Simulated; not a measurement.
System: arsenene, 6 layers.

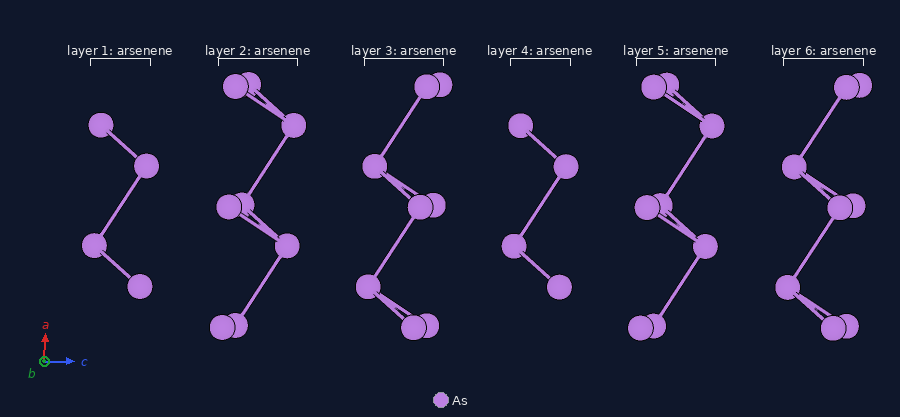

The structure (arsenic purple). Bonds to atoms that aren't drawn are left out. 2×1×1 cells are drawn. Some periodic images of atoms are drawn too.

The cell holds 12 atoms: 12 As. Its edges and angles: a = 3.610 Å, b = 3.610 Å, c = 41.400 Å, α = 90.0°, β = 90.0°, γ = 120.0°. Regions: layer 1: arsenene, 2 atoms (2 As); layer 2: arsenene, 2 atoms (2 As); layer 3: arsenene, 2 atoms (2 As); layer 4: arsenene, 2 atoms (2 As); layer 5: arsenene, 2 atoms (2 As); layer 6: arsenene, 2 atoms (2 As). Vacuum lies along c.

```
As
1.0
     3.61000    0.00000    0.00000
    -1.80500    3.12635    0.00000
     0.00000    0.00000   41.40000
As
12
Cartesian
  1.8050 1.0421 10.8166
  0.0000 2.0842 12.1875
  0.0000 0.0000 14.5236
  1.8050 1.0421 15.8833
  0.0000 2.0842 18.1864
  0.0000 0.0000 19.5521
  1.8050 1.0421 21.8479
  0.0000 2.0842 23.2136
  0.0000 0.0000 25.5167
  1.8050 1.0421 26.8764
  0.0000 2.0842 29.2125
  0.0000 0.0000 30.5834
```

Method: plane-wave DFT, PBE, built-in PAW. Run with cutoff 420 eV, 12×12×1 k-mesh, smearing width 0.05 eV, surface arsenene, 6 layers. The slab has an inversion centre, so with spin-orbit coupling every level stays doubly degenerate, and a Rashba splitting of one face can't be read off as a split pair. The in-plane lattice is held at a typed value, so part of the relaxation answers the strain against the functional's own lattice constant. Image-potential states are missing at this level, since the potential falls off too fast in the vacuum.

Shares of the projected weight; 12 atomic layers.

Question: What does the calculation give for the electronic bands?

An even count of 180 valence electrons could fill 90 bands, but bands overlap in energy here, so the system is a metal. Of the bands kept, 4 cross the Fermi level on this path.

Electronic bands along the path, in eV, zero at the Fermi level:

| point | band 87 | band 88 | band 89 | band 90 | band 91 | band 92 | band 93 | band 94 |
| --- | --- | --- | --- | --- | --- | --- | --- | --- |
| Γ | -1.30 | -0.71 | -0.06 | 0.36 | 0.43 | 1.21 | 1.21 | 1.50 |
| M | -2.80 | -2.62 | -1.86 | -1.13 | -0.04 | -0.03 | 0.70 | 0.90 |
| K | -3.17 | -2.68 | -2.66 | -2.66 | 0.60 | 0.60 | 0.71 | 1.33 |
| Γ | -1.30 | -0.71 | -0.06 | 0.36 | 0.43 | 1.21 | 1.21 | 1.50 |

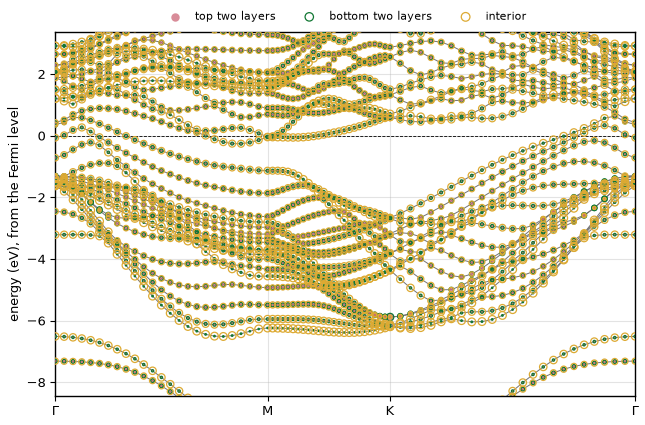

Electronic bands along the path; dots are coloured as in the legend, and their area grows with the weight.

Wall times in the study that this comes from, which may hold more runs than are used here (As, 12 atoms, k-mesh 12×12×1, cutoff 420 eV), all on 8 threads of Intel Xeon at 2.70GHz, shared host:

| run | level | runs | wall time |
| --- | --- | --- | --- |
| relaxation of atoms | PBE-D3(BJ) | 1 | 3.3 min |
| SCF, bands and DOS | PBE | 1 | 74 s |
| SCF and bands | PBE, spin-orbit | 2 | 6.7 to 7.2 min each |
| SCF, bands and DOS (altered settings) | PBE | 1 | 77 s |

[Logs are printed without paths, hosts, clocks, repeated set-up lines and the standing remarks that a program may print on its own settings, such as how far it seeks lower states.]

[Hosts, paths, dates, database ids (printed as entryN), source tags and the programs' standing remarks are cut or masked in the printed files.]

[Maps of the electrostatic potential energy from the program leave out the sawtooth potential of an applied field or a dipole correction, so their vacuum need not be flat; planar profiles and work functions include it.]
